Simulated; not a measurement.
# Density of states of amorphous (Al₀.₇₅Ga₀.₂₅)₂O₃ by PBEsol, PBE, r²SCAN and HSE06

Amorphous (Al₀.₇₅Ga₀.₂₅)₂O₃. The cell has 80 atoms. It was melted and quenched with a machine-learned potential, then relaxed with PBE. The same atoms were then run with PBEsol, PBE, r²SCAN and HSE06, each at the Γ point alone. Each curve has its zero at its own highest filled level.

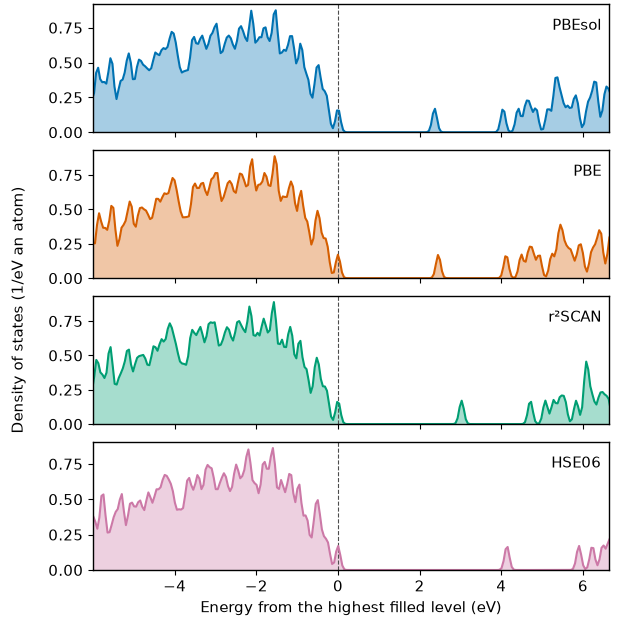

| functional | gap (eV) |
| --- | --- |
| PBEsol | 2.37 |
| PBE | 2.46 |
| r²SCAN | 3.03 |
| HSE06 | 4.14 |

The lone PBEsol peak at 2.4 eV is a single level: the Γ point catches only the bottom of that band here and with the other functionals, and more k-points would fill the empty stretch above it. From PBEsol to HSE06 the gap grows by 1.77 eV, from 2.37 to 4.14 eV.

Values given without a source come from calculations.

Wall times of the underlying runs (SCF and DOS, Al3GaO6, 80 atoms, k-mesh 1×1×1), all on 4 threads of Arm Neoverse V1, shared host:

| level | cutoff | wall time |
| --- | --- | --- |
| PBE | 420 eV | 13 s |
| HSE06 | 420 eV | 2.9 min |
| r2SCAN | 500 eV | 35 s |
| PBEsol | 420 eV | 13 s |
